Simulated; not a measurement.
# Mo: single-point calculation

- system: Mo (Im-3m, 1 atom in the cell)
- method: DFT r2SCAN, scalar-relativistic, plane waves, PAW, no spin polarisation

It belongs to a series of runs on one base structure; here: bands on a fine mesh, Fermi surface. Figures and captions count atoms from 1; the log counts them from 0 in places.

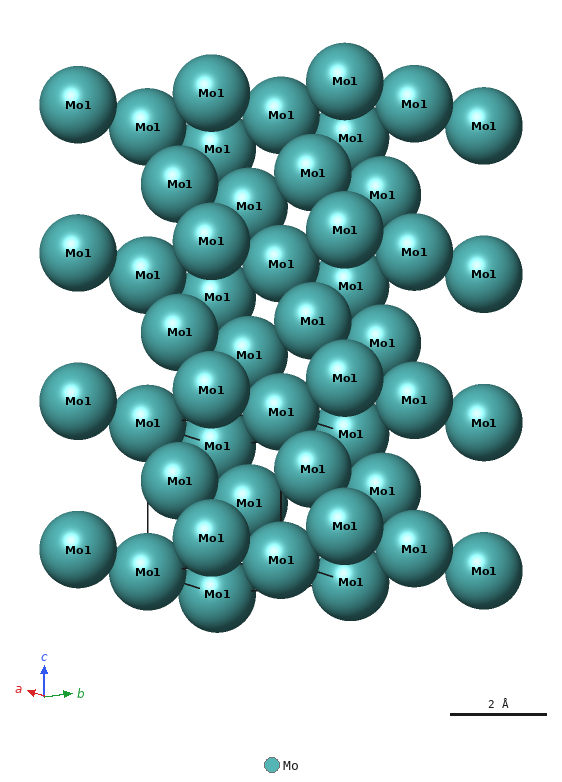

Figure 1. The structure (spheres-only view of the cell 2 times as large as that of the calculation, set on its symmetry axes, repeated 2 × 2 × 3, seen at an oblique angle; atoms are numbered from 1 in the order of the input). An atom can appear more than once, as a periodic image.

## Input file
```yaml
crystal:
  lattice:
    - [-1.5749987402, 1.5749987402, 1.5749987402]
    - [1.5749987402, -1.5749987402, 1.5749987402]
    - [1.5749987402, 1.5749987402, -1.5749987402]
  atoms:
    - { symbol: Mo, position: [0.0, 0.0, 0.0] }
basis:
  ecutwfc: 500
  ecutrho_ratio: 4
kpoints:
  mp_grid: { grid: [16, 16, 16] }
hamiltonian:
  xc: r2scan
scf:
  occupations: { method: gaussian, width: 0.05 }
output:
  forces: true
  stress: true
  eigenvalues: true
  eigenstates:
    nscf_kmesh: { grid: [26, 26, 26] }
    de_dk: true
    e_range: [-2.5, 2.5]
  write_density: true
  write_potential: true
  elf: true
  volumetric_format: npy
```

Launched with:
```bash
dft run input.yaml --threads 4 --pin off --max-ram 9216MiB --backend cpu --events-out ev --progress --plain --runs-dir out
```

## What the program printed
```
Engine: dft, aarch64-unknown-linux-gnu
Pseudopotentials: kind: paw
Pseudopotential: Mo, paw, valence charge 14, recommended cutoff 500 eV (meta_gga), Mo.paw
Functional definition: r2SCAN
  parameter k0 = 0.174
  parameter k1 = 0.065
  parameter a1 = 4.9479
  exchange = r2scan_x(k0 = k0, k1 = k1, a1 = a1)
  correlation = r2scan_c
Crystal: 1 atoms, lattice volume = 15.628 Å³
Basis set: ecut = 500 eV, 381 PW (Γ), exchange–correlation on 80×80×80 points (64 copies of the dense FFT grid, shifted against one another)
Bands: 11, of which v1, the nominal top of the filled ones, is band 7 counted from 1 (6 counted from 0)
Symmetry: 48 space group operations
Space group: Im-3m (ITA 229), of the structure as read, at distance tolerance 2.5e-5 Å
k-points: 145 of 4096
Non-local potential: Mo, projectors of the file, l = 0: 3, l = 1: 2, l = 2: 2, l = 3: 1
PAW form: soft (Blöchl's): semilocal exchange-correlation on the pseudo side does not see the compensation charge
PAW frozen core: Mo, regenerated for the run's functional (the file was generated under x = pbe(κ = 0.804, μ = 0.2195149727645171), c = pbe(β = 0.06672455060314922))
PAW one-centre angular grid: Mo, 590 points (default); XC on 160 Gauss nodes
Initial density: superposition of atomic densities (neutral atoms: chi_scale 0, normalization atom), corrected by the library's trained network
Initial wavefunctions: pseudopotential atomic-orbital guess
Functional: x = r2scan, c = r2scan; τ floored in thin density (d = 2e-4 eV/Å³)
SCF iter   1: F=—  HF=-4967.602257 eV  |F-HF|=—  |Δ(HF+E_count)|=         —  Δρ=9.29e-3  dr2=9.81e-3  dr2_τ=2.00e-2  ethr=1.77e-3  ⟨swp⟩=5.3  Hψ=9872  notcnv=0
preconditioner: auto → none  [metal: Δε(μ)=0.034 eV  Ē_g=8.796 eV  σ=0.050 eV  W_gap=0.35  n_scr=0 (ndim 8)  ℏωp=23.0 eV  f_vac=0.000  D(μ)=0.33/eV (n_scr^D=0)]
SCF iter   2: F=—  HF=-4967.602250 eV  |F-HF|=—  |Δ(HF+E_count)|=   6.30e-6  Δρ=3.22e-3  dr2=2.89e-4  dr2_τ=4.06e-4  ethr=7.01e-5  ⟨swp⟩=2.9  Hψ=4260  notcnv=0  defer=18
SCF iter   3: F=—  HF=-4967.602497 eV  |F-HF|=—  |Δ(HF+E_count)|=   2.47e-4  Δρ=1.44e-3  dr2=5.74e-5  dr2_τ=1.40e-5  ethr=2.07e-6  ⟨swp⟩=1.1  Hψ=1666  notcnv=0  defer=18
SCF iter   4: F=—  HF=-4967.602562 eV  |F-HF|=—  |Δ(HF+E_count)|=   6.45e-5  Δρ=6.01e-5  dr2=2.11e-7  dr2_τ=4.32e-8  ethr=4.10e-7  ⟨swp⟩=3.0  Hψ=2668  notcnv=0  defer=18
SCF iter   5: F=—  HF=-4967.602562 eV  |F-HF|=—  |Δ(HF+E_count)|=   6.21e-8  Δρ=1.02e-5  dr2=1.15e-8  dr2_τ=3.74e-9  ethr=1.51e-9  ⟨swp⟩=2.0  Hψ=2476  notcnv=0  defer=18
SCF iter   6: F=—  HF=-4967.602562 eV  |F-HF|=—  |Δ(HF+E_count)|=   1.57e-9  Δρ=1.37e-6  dr2=2.07e-10  dr2_τ=9.18e-12  ethr=8.23e-11  ⟨swp⟩=2.0  Hψ=2338  notcnv=0  defer=18
SCF iter   7: F=-4967.602562 eV  HF=-4967.602562 eV  |F-HF|=1.82e-12  |Δ(HF+E_count)|=  3.82e-11  Δρ=4.91e-8  dr2=1.41e-13  dr2_τ=5.34e-13  ethr=1.00e-12  ⟨swp⟩=6.4  Hψ=6869  notcnv=0
SCF 1 converged in 7 iterations: F = -4967.602562 eV  dr2 = 1.41e-13
  greatest PAW one-centre occupation: 0.997 electrons in one spin orbital (limit 2), on the Mo atom at site 0 (counted from 0), in its partial waves of l = 0
```

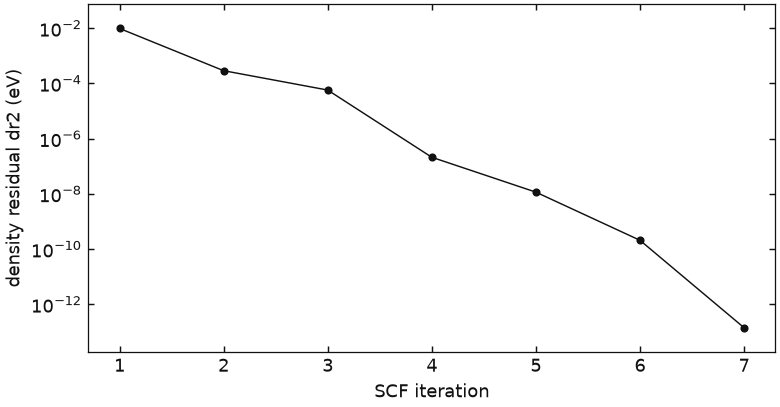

Figure 2. Convergence of the self-consistent field: density residual dr2 against the SCF iteration. The residual falls at every step.

```
NSCF: frozen V_eff on 511 k-points
SCF converged after 7 iterations
Free energy (F): -4967.602562 eV
Harris-Foulkes:  -4967.602562 eV  (|F-HF|=1.82e-12)
Internal energy: -4967.602175 eV  (E = F + TS)
E sigma→0 (E₀):  -4967.602369 eV
Entropy (-TS):   -0.000387 eV (-0.387 meV/atom)
Fermi energy:    21.056315 eV
--- Per-component energies (eV) ---
  E_band       = -67.417350
  E_kinetic    = 439.963364
  E_local      = -781.191387  (includes V_loc(G=0)·N_el)
  E_nonlocal   = 142.208261
  E_hartree    = 257.721970
  E_xc         = -178.581149
  E_vxc        = -256.390600  (∫ρ·V_xc dr)
  E_paw        = -3217.164284  (= ΣΔE_a)
  E_vpaw       = -144.443156  (= ΣTr[D̂ρ^β])
  E_aug_tail   = 0.000003  (compensation charges beyond the density's cutoff)
  E_vtau       = 16.992222  (kinetic-family band-sum trace: ∫τ·v_τ [+ j·A + Jᵃ·Aᵃ] dr)
  E_ewald      = -1630.337750
  E_core_change = -0.221204  (= ΣΔE_core)
  E_smearing   = -0.000387  (= −TS)
  E_closure    = 0.000000  (closes the sum)
  Σ components = -4967.602562   (vs F -4967.602562, Δ=0.00e0)
--- Forces (eV/Å), atoms counted from 1 ---
  atom   1  Mo    -0.00000000    -0.00000000     0.00000000
  max |Σ_I F_I| component: 9.86e-32 eV/Å
--- Stress (GPa, compression-positive) ---
       -0.143443       0.000000      -0.000000
       -0.000000      -0.143443      -0.000000
        0.000000      -0.000000      -0.143443
  P = ⅓ Tr σ = -0.1434 GPa (-1.434 kbar)
--- Band table (eV; the first three rows and the last of 145) ---
  k-point 0: bands = ["-42.1810", "-14.6387", "-14.6387", "-14.6387", "13.4144", "19.6407", "19.6407", "19.6407", "22.9729", "22.9729", "36.3764"]
  k-point 1: bands = ["-42.1701", "-14.6999", "-14.6574", "-14.6392", "13.5961", "19.5373", "19.6225", "19.8101", "22.8185", "22.9742", "36.5101"]
  k-point 2: bands = ["-42.1392", "-14.8722", "-14.7105", "-14.6404", "14.1072", "19.2556", "19.5426", "20.3094", "22.5041", "22.9874", "36.8054"]
  k-point 144: bands = ["-41.6871", "-15.6671", "-15.6671", "-15.6671", "15.4274", "15.4274", "25.1962", "25.1962", "25.1962", "30.5278", "30.5278"]
--- Fermi surface from the table of eigenstates, both spin states counted (twice the sheets' area in a run without spin) ---
  How far the three rows differ hints at the mesh's error and does not bound it.
  reading                E - E_F (eV)   area (Å⁻²)  resistivity times mean free path along x, y, z (Ω·m²), under one mean free path over the surface
  by tetrahedra                0.0338       48.026  6.3657e-16  6.3657e-16  6.3657e-16
  by the states' slopes  not read: the table lacks a row of a band that the level cuts (widen output.eigenstates.e_range, raise output.eigenstates.top_band)
  on every second point        0.0348       44.498  6.8703e-16  6.8703e-16  6.8703e-16
```

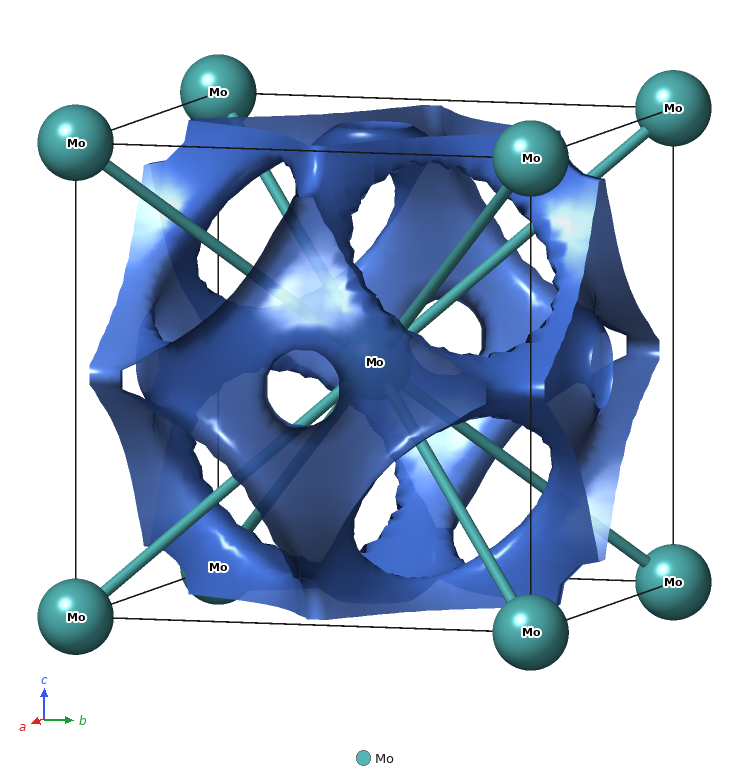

Figure 3. Isosurface of the electron localisation function at 0.4 (blue), seen slightly off an axis. Core shells and regions of very low density are left out. Sticks mark near contacts. The outline is the cell set on symmetry axes. Along the contacts the grid gives the following. Mo–Mo (2.73 Å): the ELF is about 0.30 at the midpoint; no localised pair between them. In a PAW calculation such maps are meaningful between the atoms, not at the nuclei.

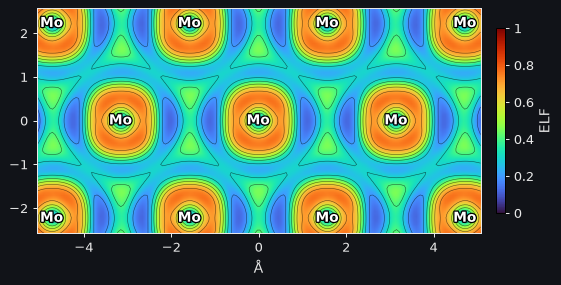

Figure 4. Electron localisation function on the (101) plane of the conventional cell. The section cuts through Mo sites. Mo–Mo (2.73 Å): the ELF is about 0.30 at the midpoint; no shared electron pair. The strong features right at Mo lie inside the PAW spheres (semicore, d or f shells) and say nothing about bonding.

## Key numbers

| quantity | value |
| --- | --- |
| outcome | converged |
| space group (tolerance 0.01 Å) | Im-3m (229) |
| electrons treated | 14 |
| free energy | −4967.6026 eV |
| Fermi energy | 21.056 eV |
| gap on the k-point mesh | none (metallic) |
| pressure | −0.14 GPa |
| largest force (length of the vector) | under 0.001 eV/Å |
| hardware | 4 threads of Arm Neoverse V1, 24 GiB of memory available, shared host |
| wall time | 3.1 s (CPU time 11 s) |
| peak memory | 0.35 GiB |
